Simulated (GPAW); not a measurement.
**Property calculation of B2H5Cl**

- system: B2H5Cl (diborane mono Cl)
- method: PBE/real-space grid, RKS, scalar-relativistic datasets (GPAW 26.7.0)

The geometry comes from this level: GFN2-xTB.

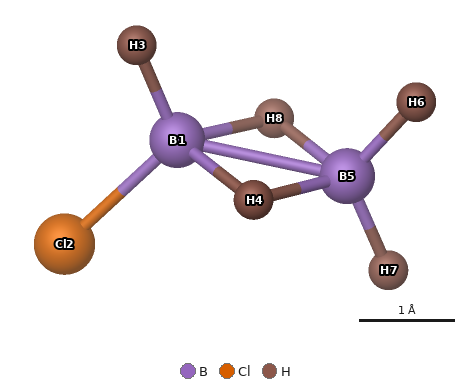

Fig. 1: The structure (ball-and-stick view, seen at a tilt; atoms are numbered from 1 in the order of the input). Bond lengths as drawn: B–B 1.83 Å, B–Cl 1.76 Å and B–H 1.17 to 1.34 Å.

## Results in brief

| quantity | value |
| --- | --- |
| outcome | converged |
| energy relative to the program's reference atoms | −33.5483 eV |
| largest force | 1.057 eV/Å |
| HOMO | −7.52 eV |
| LUMO | −2.27 eV |
| dipole moment | 0.87 D |
| hardware | 1 thread of Intel Xeon @ 2.50GHz (Skylake/Cascade Lake), 189 GiB of memory available, shared host |
| wall time | 75 s |
| peak memory | 0.72 GiB |

## The input (sp.py)
```python
import numpy as np
from ase import Atoms
from ase.units import Debye
from gpaw import GPAW

# Geometry
atoms = Atoms(['B', 'Cl', 'H', 'H', 'B', 'H', 'H', 'H'],
    positions=[[ -0.625560,  -0.102170,   0.600360],
               [ -0.201000,  -0.815930,   2.154150],
               [ -1.752110,   0.200790,   0.467260],
               [  0.199030,   0.900780,   0.273280],
               [  0.600570,   0.159720,  -0.729860],
               [  0.241910,   0.639370,  -1.736430],
               [  1.724590,  -0.139470,  -0.606410],
               [ -0.187430,  -0.843090,  -0.422350]])
atoms.center(vacuum=4.5)

# Calculator
dft = GPAW(mode='fd', h=0.18, xc='PBE', maxiter=150, txt='-')
atoms.calc = dft

energy = atoms.get_potential_energy()
print(f'Energy: {energy:.5f} eV')
forces = atoms.get_forces()
print('Forces (eV/Ang)')
for symbol, f in zip(atoms.symbols, forces):
    print(f'{symbol:2} {f[0]:9.4f} {f[1]:9.4f} {f[2]:9.4f}')
dipole = atoms.get_dipole_moment() / Debye
print(f'Dipole: {np.linalg.norm(dipole):.3f} D')
homo, lumo = dft.get_homo_lumo()
print(f'HOMO: {homo:.3f} eV')
print(f'LUMO: {lumo:.3f} eV')
print(f'Gap = {lumo - homo:.3f} eV')
```

Launched with:
```bash
python3 -u sp.py | tee sp.out
```

## Log
```
__  _  _
 | _ |_)|_||  |
 |__||  | ||/\| - 26.7.0

units:  Angstrom and eV
cores:  1
OpenMP: False

Versions:
  Python: 3.12.14
  ASE:    3.29.0
  Numpy:  2.5.5
  Scipy:  1.18.1
  Libxc:  7.0.0

Input parameters:
  mode=FD(),
  h=0.18,
  maxiter=150,
  xc=XC(name='PBE')

Diagonalizing LCAO Hamiltonian
Converting LCAO to fd mode
        .------------------------------.
       /|                              |
      / |                              |
     /  |                              |
    /   |                              |
   /    |                              |
  /     |                              |
 *      |                              |
 |      |                              |
 |      |                              |
 |      |          Cl                  |
 |      |       H B  H                 |
 |      |                              |
 |      |          H  B H              |
 |      |            H                 |
 |      |                              |
 |      .------------------------------.
 |     /                              /
 |    /                              /
 |   /                              /
 |  /                              /
 | /                              /
 |/                              /
 *------------------------------*

Atoms  # Å, Bohr magnetons
|   | symbol |        x |        y |        z |    initial magnetic moments |
|---|--------|----------|----------|----------|-----------------------------|
| 0 |      B | 5.626550 | 5.240920 | 6.836790 | ( 0.0000,  0.0000,  0.0000) |
| 1 |     Cl | 6.051110 | 4.527160 | 8.390580 | ( 0.0000,  0.0000,  0.0000) |
| 2 |      H | 4.500000 | 5.543880 | 6.703690 | ( 0.0000,  0.0000,  0.0000) |
| 3 |      H | 6.451140 | 6.243870 | 6.509710 | ( 0.0000,  0.0000,  0.0000) |
| 4 |      B | 6.852680 | 5.502810 | 5.506570 | ( 0.0000,  0.0000,  0.0000) |
| 5 |      H | 6.494020 | 5.982460 | 4.500000 | ( 0.0000,  0.0000,  0.0000) |
| 6 |      H | 7.976700 | 5.203620 | 5.630020 | ( 0.0000,  0.0000,  0.0000) |
| 7 |      H | 6.064680 | 4.500000 | 5.814080 | ( 0.0000,  0.0000,  0.0000) |

Unit cell  # Å
| periodic |         x |         y |         z |   lengths |    angles |
|----------|-----------|-----------|-----------|-----------|-----------|
|       no | 12.476700 |  0.000000 |  0.000000 | 12.476700 | 90.000000 |
|       no |  0.000000 | 10.743870 |  0.000000 | 10.743870 | 90.000000 |
|       no |  0.000000 |  0.000000 | 12.890580 | 12.890580 | 90.000000 |

Number of symmetries: 1
Symmetry operations  # r_c * U_cc + t_c -> r_c
|   | kind |            matrix            |
|---|------|------------------------------|
| 0 |  E   |  1, 0, 0,  0, 1, 0,  0, 0, 1 |

BZ-sampling:
  Number of BZ points: 1
  Number of IBZ points: 1

  Monkhorst-Pack size: [1, 1, 1]
  Monkhorst-Pack shift: [0, 0, 0]

K-points  # in reciprocal-cell coordinates
|   |                                coordinates |     weight |
|---|--------------------------------------------|------------|
| 0 | (  0.00000000,   0.00000000,   0.00000000) | 1.00000000 |

Uniform wave function grid shape: (np.int64(67), np.int64(59), np.int64(71))
Spin-components: 1 (collinear spins)
Bands:           15
Projectors:      30
Spin-degeneracy: 2
Datatype:        float64

  Storage: CPU
  Wave functions: 33_679_560 bytes (33_679_560 per core)

Parallelization:
  kpt:    1
  domain: 1
  band:   1

Density:
  Valence electrons: 18.0
  Components: 1
  Grid points: [68 60 72]
  Charge: 0.0  # |e|

Potential:
  Grid points: [68 60 72]

species:
  B:
    name:    Boron
    Z:       5.0
    valence: 3
    core:    2
    charge:  0.0  # [|e|]
    file:    B.PBE.gz
    compensation charges:
      type: gauss
      rc: 0.20  # [Å]
      lmax: 2
    cutoffs:
      filter: 1.14  # [Å]
      core: 1.38  # [Å]
    projectors
    | kind |    occ | energy [eV] | rcut [Å] |
    |------|--------|-------------|----------|
    |   2s |  2.000 |      -9.443 |    0.635 |
    |   2p |  1.000 |      -3.606 |    0.635 |
    |    s |        |      17.768 |    0.635 |
    |    p |        |      23.605 |    0.635 |
    |    d |        |       0.000 |    0.635 |

    Using partial waves for B as LCAO basis

  Cl:
    name:    Chlorine
    Z:       17.0
    valence: 7
    core:    10
    charge:  0.0  # [|e|]
    file:    Cl.PBE.gz
    compensation charges:
      type: gauss
      rc: 0.25  # [Å]
      lmax: 2
    cutoffs:
      filter: 1.40  # [Å]
      core: 1.49  # [Å]
    projectors
    | kind |    occ | energy [eV] | rcut [Å] |
    |------|--------|-------------|----------|
    |   3s |  2.000 |     -20.689 |    0.794 |
    |   3p |  5.000 |      -8.594 |    0.794 |
    |    s |        |       6.523 |    0.794 |
    |    p |        |      18.617 |    0.794 |
    |    d |        |       0.000 |    0.794 |

    Using partial waves for Cl as LCAO basis

  H:
    name:    Hydrogen
    Z:       1.0
    valence: 1
    core:    0
    charge:  0.0  # [|e|]
    file:    H.PBE.gz
    compensation charges:
      type: gauss
      rc: 0.15  # [Å]
      lmax: 2
    cutoffs:
      filter: 0.85  # [Å]
      core: 0.53  # [Å]
    projectors
    | kind |    occ | energy [eV] | rcut [Å] |
    |------|--------|-------------|----------|
    |   1s |  1.000 |      -6.494 |    0.476 |
    |    s |        |      20.717 |    0.476 |
    |    p |        |       0.000 |    0.476 |

    Using partial waves for H as LCAO basis

Reference energy: -13956.379341  # eV

eigensolver:
  PPCG
  Converge bands: occupied
  niter=2

density mixing:
  MSR1-Mixer
  Pratt-step length: 0.05
  Maximum mixing coefficient: 0.75
  Old densities: 10
  SVD Regularization: 0.005
  Good broyden scale: 1.0
  Trust region scale: 1.0
  Backstep threshold: 4.0
  History deletion threshold: 6.0
  Fourier metric: weight=20.0, sigma=0.015

occupation numbers:
  # Zero width

FastPoissonSolver using
    Stencil: 6*3+1=19 point O(h^6) finite-difference Laplacian
    FFT axes: []
    FST axes: [np.int64(1), np.int64(0), np.int64(2)]

xc functional:
  name: PBE with 2 nearest neighbor stencil
interpolation: tri-quintic # 5. degree polynomial

Initialization done in: 7.881 s

convergence criteria:
- Maximum [total energy] change in last 3 cyles: 0.0005 eV / valence electron
- Maximum integral of absolute [dens]ity change: 0.0001 electrons / valence electron
- Maximum integral of absolute [eigenst]ate change: 4e-08 eV^2 / valence electron
maximum number of iterations: 150

SCF iterations
|iter     |     time |      energy | eigst |  dens |
|---------|----------|-------------|-------|-------|
|iter:   1| 00:00:12 |  -36.109626 | +1.23 |       |
|iter:   2| 00:00:17 |  -35.830432 | +0.09 | -0.69 |
|iter:   3| 00:00:22 |  -33.661548 | +0.46 | -0.72 |
|iter:   4| 00:00:27 |  -33.543829 | -0.06 | -1.24 |
|iter:   5| 00:00:31 |  -33.545345 | -1.01 | -1.67 |
|iter:   6| 00:00:36 |  -33.547809c| -1.72 | -2.10 |
|iter:   7| 00:00:40 |  -33.548205c| -2.51 | -2.47 |
|iter:   8| 00:00:44 |  -33.548257c| -3.32 | -3.04 |
|iter:   9| 00:00:49 |  -33.548264c| -4.00 | -3.57 |
|iter:  10| 00:00:53 |  -33.548264c| -4.68 | -3.94 |
|iter:  11| 00:00:57 |  -33.548265c| -5.21 | -4.39c|
|iter:  12| 00:01:02 |  -33.548265c| -5.80 | -4.56c|
|iter:  13| 00:01:06 |  -33.548265c| -6.43 | -5.26c|
|iter:  14| 00:01:10 |  -33.548265c| -7.06 | -5.51c|
|iter:  15| 00:01:14 |  -33.548265c| -7.44c| -5.64c|

Converged in 15 steps
SCF loop duration: 65.486 s (4.366 s/step)
Energy contributions relative to reference atoms: (reference = -13956.379341)

Energy contributions:
  Kinetic:          33.777189
  Coulomb:         -36.728594
  Zero:              0.165085
  External:          0.000000
  Xc:              -30.761945
  Entropy:           0.000000
  Spinorbit:         0.000000
  ----------------------------
  Free energy:     -33.548265
  Extrapolated:    -33.548265

dipole moment: (-0.040225, 0.072981, -0.159801)  # |e|*Ang

Fermi level: -4.895
Eigenvalues  # (at kpt = [0.000, 0.000, 0.000])
| band index |      eig [eV] | occ [0-2] |
|------------|---------------|-----------|
|          0 |       -21.105 |     2.000 |
|          1 |       -16.600 |     2.000 |
|          2 |       -11.886 |     2.000 |
|          3 |       -11.010 |     2.000 |
|          4 |       -10.194 |     2.000 |
|          5 |       -10.073 |     2.000 |
|          6 |        -8.567 |     2.000 |
|          7 |        -8.019 |     2.000 |
|          8 |        -7.523 |     2.000 |
|          9 |        -2.267 |     0.000 |
|         10 |        -0.403 |     0.000 |
|         11 |         0.284 |     0.000 |
|         12 |         0.482 |     0.000 |
|         13 |         0.663 |     0.000 |
|         14 |         0.849 |     0.000 |

Gap: 5.256 eV
Transition (v -> c):
  (s=0, k=0, n=8, [0.00, 0.00, 0.00]) -> (s=0, k=0, n=9, [0.00, 0.00, 0.00])
No difference between direct/indirect transitions
vacuum-level: 0.000  # V
Energy: -33.54826 eV

Forces  # eV/Ang
|        x |        y |        z |
|----------|----------|----------|
|  0.77398 |  0.00854 | -0.44233 |  # B    0
|  0.21296 | -0.14517 |  0.27772 |  # Cl   1
| -0.37028 |  0.20716 | -0.31750 |  # H    2
|  0.09243 |  0.37903 |  0.04832 |  # H    3
| -0.74741 | -0.13196 |  0.73507 |  # B    4
| -0.43831 |  0.25343 | -0.38940 |  # H    5
|  0.51586 | -0.24558 |  0.33857 |  # H    6
| -0.04133 | -0.31461 | -0.24410 |  # H    7

Force computation time: 0.119  # s
Forces (eV/Ang)
B     0.7740    0.0085   -0.4423
Cl    0.2130   -0.1452    0.2777
H    -0.3703    0.2072   -0.3175
H     0.0924    0.3790    0.0483
B    -0.7474   -0.1320    0.7351
H    -0.4383    0.2534   -0.3894
H     0.5159   -0.2456    0.3386
H    -0.0413   -0.3146   -0.2441
Dipole: 0.866 D
HOMO: -7.523 eV
LUMO: -2.267 eV
Gap = 5.256 eV
```

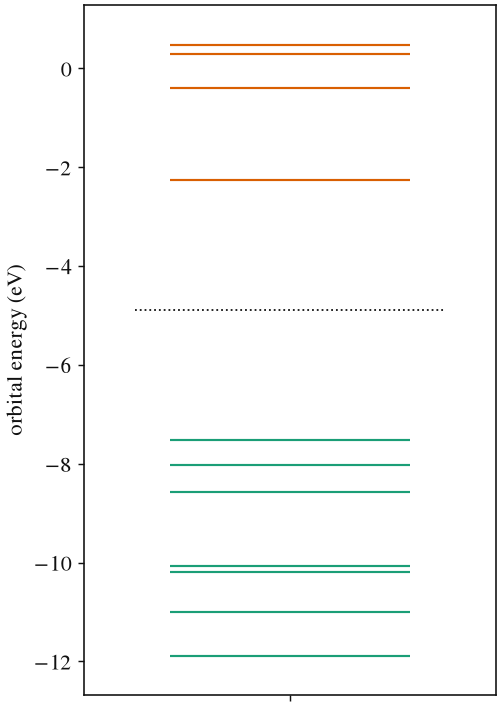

Fig. 2: Orbital energies near the frontier; the dotted line parts filled from empty levels, and levels within 0.02 eV of each other stand side by side. Highest filled −7.52 eV, lowest empty −2.27 eV, 5.25 eV apart.
